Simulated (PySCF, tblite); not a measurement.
# C5H12BrGeN: geometry, infrared bands and NMR shifts

Aim: predict the infrared bands and NMR shifts of C5H12BrGeN (`C=[CH][Ge@H]([Br])[N](C)CC`).

Programs: tblite 0.8.0 and PySCF 2.14.0, with density-fitted response routines of our own. Each step states its level of theory. These are calculated values for one molecule in the gas phase, unless marked as measured. Atoms are numbered from 0 throughout.

### 1 Starting geometry

20 atoms, charge 0, multiplicity 1; geometry from: force field or distance geometry start.

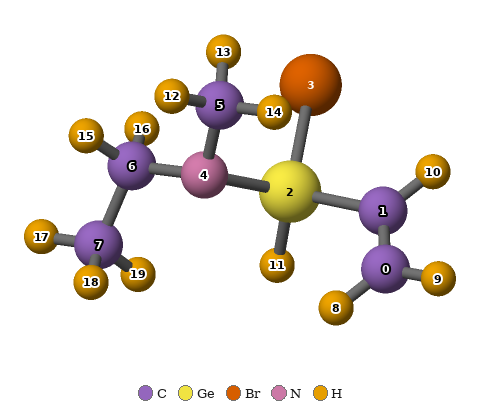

The starting geometry (carbon purple, germanium yellow, bromine orange, nitrogen pink, hydrogen amber), atoms numbered.

### 2 Geometry optimisation with GFN2-xTB

What the job is given:

```
{"job": {"kind": "relax", "xc": "GFN2-xTB", "basis": "xTB"}, "charge": 0, "multiplicity": 1}
C     -3.100600    -0.114700    -0.435800
C     -2.304600    -1.149500    -0.263200
Ge    -0.408400    -1.013600    -0.620700
Br     0.607900    -3.048500    -0.194900
N      0.332700     0.355400     0.442800
C      0.166700    -0.005500     1.846000
C      1.762300     0.537300     0.108000
C      1.935400     1.398100    -1.134400
H     -2.717000     0.832600    -0.794700
H     -4.173000    -0.203900    -0.215800
H     -2.701500    -2.096700     0.109700
H     -0.261900    -0.681400    -2.127000
H      0.525800     0.824200     2.507200
H      0.741000    -0.931500     2.093300
H     -0.906000    -0.148900     2.087500
H      2.281400     1.067500     0.951000
H      2.274600    -0.440700    -0.023400
H      3.005200     1.604500    -1.299300
H      1.385600     2.357800    -1.010700
H      1.549100     0.868300    -2.028700
```

The run is started by

```bash
> OMP_NUM_THREADS=1 python probes_run.py task.json out
```

The driver reads the jobs from task.json and runs them one after another.

Log:

```text
step      E/eV     max force
  0    -700.91127    0.861
  1    -700.98474    0.609
  2    -701.01935    0.420
  3    -701.03579    0.321
  4    -701.05339    0.327
  5    -701.07304    0.382
  6    -701.08857    0.309
  7    -701.10040    0.218
  8    -701.10785    0.201
  9    -701.11211    0.203
 10    -701.11566    0.172
 11    -701.11966    0.209
 12    -701.12356    0.182
 13    -701.12682    0.132
 14    -701.12951    0.149
 15    -701.13222    0.154
 16    -701.13484    0.171
 17    -701.13703    0.113
 18    -701.13897    0.168
 19    -701.14093    0.169
 20    -701.14281    0.108
 21    -701.14436    0.093
 22    -701.14569    0.108
 23    -701.14709    0.141
 24    -701.14869    0.128
 25    -701.15015    0.099
 26    -701.15126    0.089
 27    -701.15223    0.098
 28    -701.15334    0.119
 29    -701.15448    0.098
 30    -701.15527    0.070
 31    -701.15564    0.045
 32    -701.15589    0.046
 33    -701.15620    0.052
 34    -701.15665    0.074
 35    -701.15720    0.068
 36    -701.15777    0.054
 37    -701.15832    0.064
 38    -701.15884    0.048
 39    -701.15927    0.053
 40    -701.15958    0.038
 41    -701.15985    0.043
 42    -701.16017    0.045
 43    -701.16061    0.050
 44    -701.16116    0.054
 45    -701.16175    0.058
 46    -701.16232    0.054
 47    -701.16291    0.047
 48    -701.16352    0.049
 49    -701.16402    0.044
 50    -701.16434    0.036
 51    -701.16454    0.028
 52    -701.16470    0.028
 53    -701.16486    0.026
 54    -701.16498    0.026
 55    -701.16508    0.024
 56    -701.16518    0.026
 57    -701.16533    0.025
 58    -701.16545    0.029
 59    -701.16556    0.018
 60    -701.16564    0.020
 61    -701.16571    0.021
 62    -701.16582    0.035
 63    -701.16598    0.043
 64    -701.16616    0.034
 65    -701.16632    0.034
 66    -701.16647    0.035
 67    -701.16667    0.048
 68    -701.16702    0.073
 69    -701.16764    0.087
 70    -701.16850    0.074
 71    -701.16947    0.080
 72    -701.17050    0.078
 73    -701.17148    0.099
 74    -701.17264    0.106
 75    -701.17394    0.076
 76    -701.17459    0.123
 77    -701.17539    0.081
 78    -701.17616    0.064
 79    -701.17694    0.067
 80    -701.17814    0.099
 81    -701.17917    0.078
 82    -701.18007    0.073
 83    -701.18093    0.080
 84    -701.18191    0.095
 85    -701.18325    0.118
 86    -701.18471    0.115
 87    -701.18615    0.109
 88    -701.18752    0.088
 89    -701.18926    0.116
 90    -701.19148    0.124
 91    -701.19394    0.115
 92    -701.19656    0.094
 93    -701.19849    0.092
 94    -701.19996    0.113
 95    -701.20152    0.114
 96    -701.20327    0.075
 97    -701.20485    0.073
 98    -701.20582    0.069
 99    -701.20681    0.064
100    -701.20780    0.064
101    -701.20880    0.081
102    -701.20964    0.070
103    -701.21022    0.074
104    -701.21060    0.046
105    -701.21085    0.037
106    -701.21107    0.028
107    -701.21130    0.031
108    -701.21156    0.039
109    -701.21175    0.039
110    -701.21189    0.036
111    -701.21202    0.032
112    -701.21217    0.031
113    -701.21232    0.033
114    -701.21248    0.029
115    -701.21262    0.021
116    -701.21274    0.019
117    -701.21282    0.024
118    -701.21289    0.024
119    -701.21296    0.019
120    -701.21302    0.014
121    -701.21307    0.015
122    -701.21311    0.015
123    -701.21314    0.013
124    -701.21318    0.009
```

Relaxation path: (not every step is listed)

```
step  energy from step 0 (eV)  largest force (eV/Å)
   0                   0.0000                0.8609
   1                  -0.0735                0.6088
   2                  -0.1081                0.4197
   3                  -0.1245                0.3213
   4                  -0.1421                0.3268
   5                  -0.1618                0.3819
   6                  -0.1773                0.3093
   7                  -0.1891                0.2179
   8                  -0.1966                0.2011
  19                  -0.2297                0.1692
  30                  -0.2440                0.0704
  41                  -0.2486                0.0434
  52                  -0.2534                0.0283
  63                  -0.2547                0.0430
  74                  -0.2614                0.1058
  85                  -0.2720                0.1182
  96                  -0.2920                0.0749
 107                  -0.3000                0.0311
 118                  -0.3016                0.0236
 119                  -0.3017                0.0187
 120                  -0.3018                0.0144
 121                  -0.3018                0.0153
 122                  -0.3018                0.0151
 123                  -0.3019                0.0130
 124                  -0.3019                0.0094
```

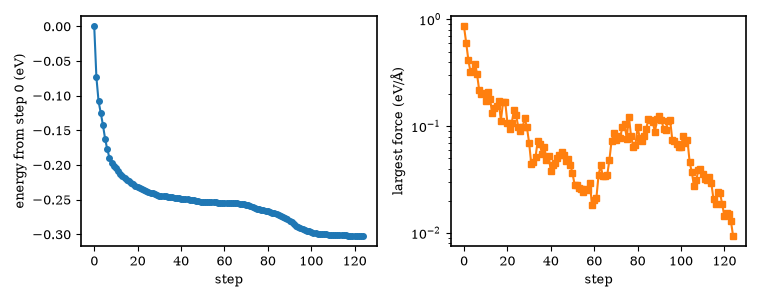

Energy and largest force along the relaxation.

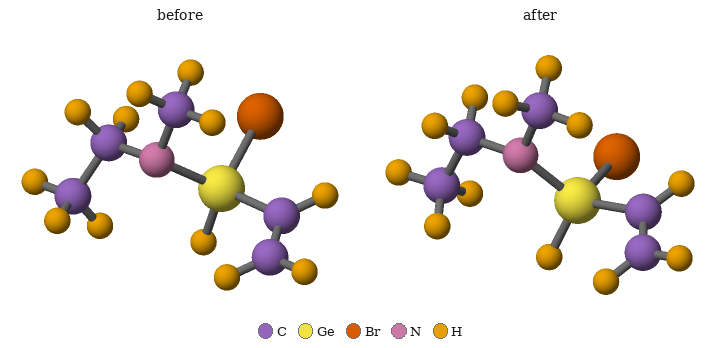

The geometry before (left) and after (right).

Close pairs (by a distance rule), those that changed most:

```
   bond  before (Å)  after (Å)  change (Å)
 Ge2–N4       1.885      1.832      -0.053
Ge2–H11       1.549      1.518      -0.032
 C1–Ge2       1.934      1.965      +0.031
 C5–H12       1.120      1.093      -0.027
  N4–C6       1.480      1.453      -0.026
 C6–H15       1.123      1.098      -0.025
 C7–H18       1.113      1.089      -0.024
 C5–H13       1.117      1.097      -0.020
```

The next job starts from the end point, and lists it.

### 3 Harmonic vibrations with GFN2-xTB

What the job is given:

```
{"job": {"kind": "ir", "xc": "GFN2-xTB", "basis": "xTB"}, "charge": 0, "multiplicity": 1}
C     -3.290334    -0.225862    -0.257197
C     -2.301493    -1.095997    -0.150689
Ge    -0.484539    -0.734866    -0.807276
Br     0.498843    -2.799388    -1.211032
N      0.437827     0.252756     0.429635
C      0.132759     0.018356     1.827100
C      1.826569     0.643925     0.256386
C      2.152780     1.043153    -1.172128
H     -3.147659     0.741367    -0.713125
H     -4.283813    -0.436686     0.110366
H     -2.478545    -2.063586     0.304893
H     -0.430159     0.000600    -2.133713
H      0.302785     0.935995     2.396158
H      0.753541    -0.773184     2.265434
H     -0.915618    -0.261649     1.930400
H      2.005117     1.499659     0.920454
H      2.502210    -0.165730     0.576140
H      3.151283     1.470436    -1.214073
H      1.437689     1.783734    -1.525758
H      2.125611     0.177644    -1.835010
```

Log:

```text
mode    cm-1     km/mol
  1      22.0      0.69
  2      39.6      1.05
  3      64.2      4.88
  4      83.3      2.92
  5      93.8      0.50
  6     131.7      2.28
  7     193.7     10.99
  8     198.2      7.78
  9     238.8      1.39
 10     249.0      7.46
 11     293.8      3.52
 12     305.4     27.33
 13     313.7     21.07
 14     411.7     15.41
 15     484.2      8.12
 16     511.4     54.32
 17     553.1     44.68
 18     629.1    196.95
 19     683.7    140.13
 20     836.1      2.69
 21     915.9     23.06
 22     918.3     15.59
 23     993.7     12.54
 24    1022.4     16.67
 25    1061.2     23.05
 26    1082.2      7.76
 27    1101.2      1.87
 28    1139.8     14.26
 29    1166.0     33.51
 30    1211.8     56.72
 31    1243.5      1.78
 32    1263.2      1.39
 33    1354.3      8.74
 34    1398.7      3.13
 35    1403.1     14.92
 36    1425.2      0.54
 37    1480.1      4.59
 38    1484.8      3.80
 39    1489.7      3.78
 40    1499.7      0.95
 41    1508.4      2.57
 42    1655.7      5.75
 43    1854.6    305.07
 44    2834.3     67.44
 45    2887.5     55.36
 46    2903.3     67.68
 47    2954.7     66.84
 48    2991.5     39.83
 49    2992.3     47.16
 50    3015.7     21.77
 51    3019.2     29.19
 52    3041.7     28.32
 53    3067.0     25.11
 54    3094.5     26.41
```

The strongest bands and the atoms that carry them (share of the mass-weighted mode):

```
cm⁻¹  km/mol                       atoms
 629   196.9                    H11 94 %
 684   140.1                    H11 91 %
1212    56.7  N4 34 %, C6 22 %, H14 12 %
1855   305.1                    H11 98 %
2834    67.4                    H16 87 %
2888    55.4                    H13 87 %
2903    67.7                    H15 86 %
2955    66.8                    H12 89 %
```

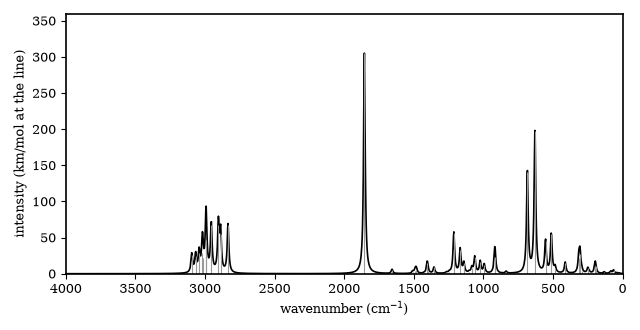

The infrared spectrum from these modes, unscaled. Lines are broadened to a width of 14 cm⁻¹ (Lorentzian).

### 4 NMR shieldings: PBE0/pcSseg-1

Settings changed since step 3:

```diff
@@ -1,2 +1,2 @@
-{"job": {"kind": "ir", "xc": "GFN2-xTB", "basis": "xTB"}, "charge": 0, "multiplicity": 1}
+{"job": {"kind": "nmr", "xc": "PBE0", "basis": "pcSseg-1"}, "charge": 0, "multiplicity": 1}
 C     -3.290334    -0.225862    -0.257197
```

Level: GIAO PBE0/pcSseg-1 NMR shielding, non-relativistic, gas phase.

Log:

```text
coarse grid: 75432 points
cycle   1  E = -4902.1915778374  dE = -1.189e+00  |g| = 1.170e+00  |ddm| = 4.117e+00
cycle   2  E = -4902.1408332440  dE =  5.074e-02  |g| = 1.116e+00  |ddm| = 1.276e+00
cycle   3  E = -4902.2850019377  dE = -1.442e-01  |g| = 2.458e-01  |ddm| = 9.350e-01
cycle   4  E = -4902.2938866837  dE = -8.885e-03  |g| = 9.280e-02  |ddm| = 2.598e-01
cycle   5  E = -4902.2956255991  dE = -1.739e-03  |g| = 1.937e-02  |ddm| = 9.254e-02
cycle   6  E = -4902.2956884191  dE = -6.282e-05  |g| = 3.388e-03  |ddm| = 1.707e-02
cycle   7  E = -4902.2956905006  dE = -2.082e-06  |g| = 1.242e-03  |ddm| = 4.160e-03
final grid: 157608 points
cycle   8  E = -4902.2957752732  dE =  4.459e-07  |g| = 1.960e-03  |ddm| = 3.513e-03
cycle   9  E = -4902.2957735666  dE =  1.707e-06  |g| = 3.254e-03  |ddm| = 4.059e-03
cycle  10  E = -4902.2957762335  dE = -2.667e-06  |g| = 2.923e-04  |ddm| = 2.483e-03
cycle  11  E = -4902.2957762543  dE = -2.073e-08  |g| = 2.522e-05  |ddm| = 2.681e-04
cycle  12  E = -4902.2957762543  dE = -8.913e-11  |g| = 7.172e-06  |ddm| = 2.460e-05
converged SCF energy = -4902.2957762543

GIAO shielding tensors (ppm)
atom      isotropic    diamagn.    paramagn.     s11        s22        s33       span
  0 C       44.781     254.751    -209.970    -78.659     47.986    165.016    243.675
  1 C       40.239     260.480    -220.241    -72.982     43.219    150.479    223.461
  2 Ge    1319.229    2758.140   -1438.910   1190.477   1364.477   1402.734    212.257
  3 Br    2668.632    3125.821    -457.189   2530.158   2569.501   2906.237    376.079
  4 N      198.710     331.519    -132.809    174.422    198.653    223.057     48.635
  5 C      144.795     247.004    -102.209    122.414    127.298    184.674     62.260
  6 C      133.851     244.446    -110.595    111.537    120.163    169.853     58.316
  7 C      168.994     248.998     -80.005    158.974    167.109    180.897     21.923
  8 H       25.618      32.614      -6.996     21.049     24.067     31.738     10.689
  9 H       25.115      27.406      -2.291     21.709     24.193     29.442      7.732
 10 H       25.082      31.021      -5.939     21.982     23.755     29.510      7.528
 11 H       25.528      30.737      -5.210     19.476     20.793     36.314     16.838
 12 H       29.254      31.008      -1.754     24.540     26.275     36.948     12.408
 13 H       29.139      30.731      -1.592     24.162     27.256     35.998     11.836
 14 H       28.551      32.456      -3.905     22.292     29.264     34.098     11.806
 15 H       28.880      30.940      -2.059     23.574     27.751     35.316     11.743
 16 H       28.560      30.531      -1.970     25.098     26.826     33.758      8.660
 17 H       30.361      27.644       2.716     25.816     27.019     38.246     12.430
 18 H       30.355      31.273      -0.918     26.156     28.940     35.968      9.812
 19 H       29.998      30.806      -0.808     24.358     31.921     33.716      9.358
```

Wall time 68 s (1 thread of Arm Neoverse V2, shared host); peak memory 1.1 GiB.

Shifts follow as δ = σ(reference) − σ, with reference shieldings (ppm) from runs at the same level and on the same kind of geometry: 1H TMS 31.72, 13C TMS 186.9, 15N NH3 267.7, 73Ge GeMe4 1331, 79Br HBr 2622. The references are single molecules in the gas phase, so shifts against H2O, NH3, PH3, H3PO4 or CFCl3 are not on the usual liquid scales and can be off by tens of ppm. Atoms listed in one row are averaged.

```
        atoms                                 environment  σ (ppm)  δ (ppm)
           C1                                   alkene CH     40.2    146.7
           C0                        terminal =CH2 carbon     44.8    142.1
           C6                         sp3 CH2 bonded to N    133.9     53.1
           C5                   methyl carbon bonded to N    144.8     42.1
           C7                               methyl carbon    169.0     17.9
          H10                    hydrogen on an alkene CH    25.08     6.63
           H9          hydrogen on a terminal =CH2 carbon    25.11     6.60
          H11  hydrogen on a germanium bonded to C, Br, N    25.53     6.19
           H8          hydrogen on a terminal =CH2 carbon    25.62     6.10
          H16          hydrogen on an sp3 CH2 bonded to N    28.56     3.16
          H15          hydrogen on an sp3 CH2 bonded to N    28.88     2.84
H12, H13, H14     hydrogen on a methyl carbon bonded to N    28.98     2.74
H17, H18, H19                 hydrogen on a methyl carbon    30.24     1.48
          Ge2             germanium bonded to C, Br, N, H     1319       12
          Br3                        bromine bonded to Ge     2669      -47
           N4                  nitrogen bonded to 2 C, Ge    198.7     69.0
```

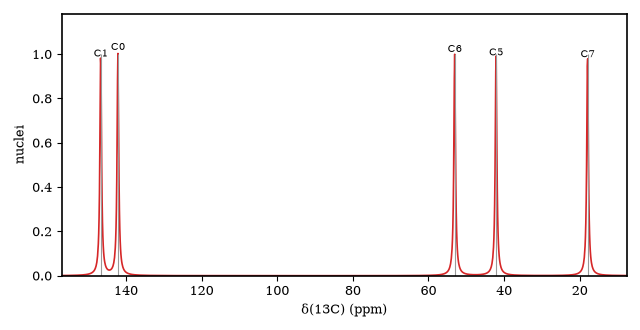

13C lines at the computed shifts, without couplings. Lines are broadened to a width of 0.52 ppm (Lorentzian).

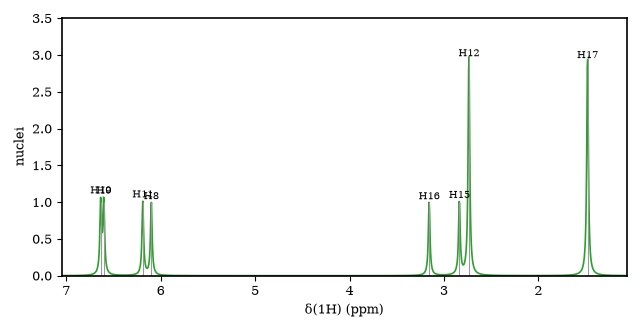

1H lines at the computed shifts, without couplings. Lines are broadened to a width of 0.02 ppm (Lorentzian).

Charges from the same density, by scheme (e):

```
atoms  Mulliken    IAO  Hirshfeld  ESP fit
   C0     -0.11  -0.27      -0.08    -0.39
   C1     -0.50  -0.38      -0.12    -0.12
  Ge2      0.93   0.82       0.40     0.15
  Br3     -0.40  -0.31      -0.18    -0.18
   N4     -0.86  -0.46      -0.17    -0.15
   C5     -0.07  -0.30      -0.08    -0.41
   C6     -0.03  -0.13      -0.03     0.04
   C7     -0.31  -0.42      -0.12    -0.34
```

ESP fit charges:

C0 -0.39; C1 -0.12; Ge2 0.15; Br3 -0.18; N4 -0.15; C5 -0.41; C6 0.04; C7 -0.34; H8 0.20; H9 0.18; H10 0.14; H11 0.02; H12 0.13; H13 0.13; H14 0.17; H15 0.07; H16 0.05; H17 0.11; H18 0.10; H19 0.10

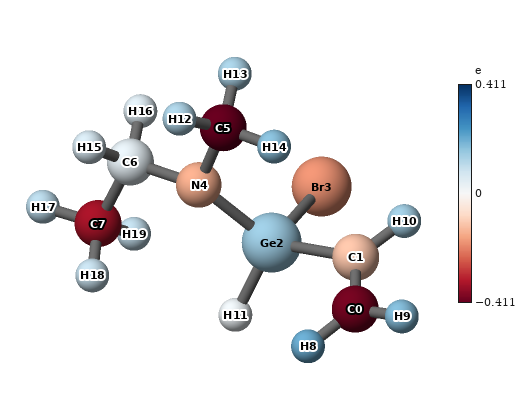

ESP fit charges, as colours on the atoms.

Mayer bond orders: C0–C1 1.94, C1–Ge2 0.93, Ge2–Br3 0.83, Ge2–N4 0.89, N4–C5 0.96, N4–C6 0.94, C6–C7 1.08.

### 5 Results

| quantity | value |
| --- | --- |
| strongest single infrared mode (GFN2-xTB) | 1855 cm⁻¹, 305 km/mol |
| zero-point energy (GFN2-xTB) | 98.4 kcal/mol |
| 13C shifts against TMS (PBE0/pcSseg-1) | 146.7, 142.1, 53.1, 42.1, 17.9 ppm |
| 1H shifts against TMS (PBE0/pcSseg-1, means over atoms taken as alike) | 6.63, 6.60, 6.19, 6.10, 3.16, 2.84, 2.74, 1.48 ppm |
| 73Ge shifts against GeMe4 (PBE0/pcSseg-1) | 12 ppm |
| 79Br shifts against HBr (PBE0/pcSseg-1) | -47 ppm |
| 15N shifts against NH3 (PBE0/pcSseg-1) | 69.0 ppm |

What this shows: Relaxing lowered the energy by 0.302 eV in 124 steps; the close pair that moved most is Ge2–N4, from 1.885 to 1.832 Å. All 54 modes are real, so the xTB geometry is a minimum. The strongest single mode, at 1855 cm⁻¹, moves mainly H11. GFN2-xTB is a fitted tight-binding method: band positions and strengths are rough. Its intensities can rank the bands wrongly. The most deshielded carbon is C1 (alkene CH), at 146.7 ppm: an sp2 carbon of a C=C bond. H10 (hydrogen on an alkene CH) lies farthest downfield among hydrogen, at 6.63 ppm; attached to an sp2 carbon and in the plane of the double bond. At PBE0/pcSseg-1: The largest span, 376 ppm, is at Br3, where the paramagnetic term is -457 ppm. Spin-orbit coupling is left out, which matters for shieldings and couplings at and beside the heavy atoms.
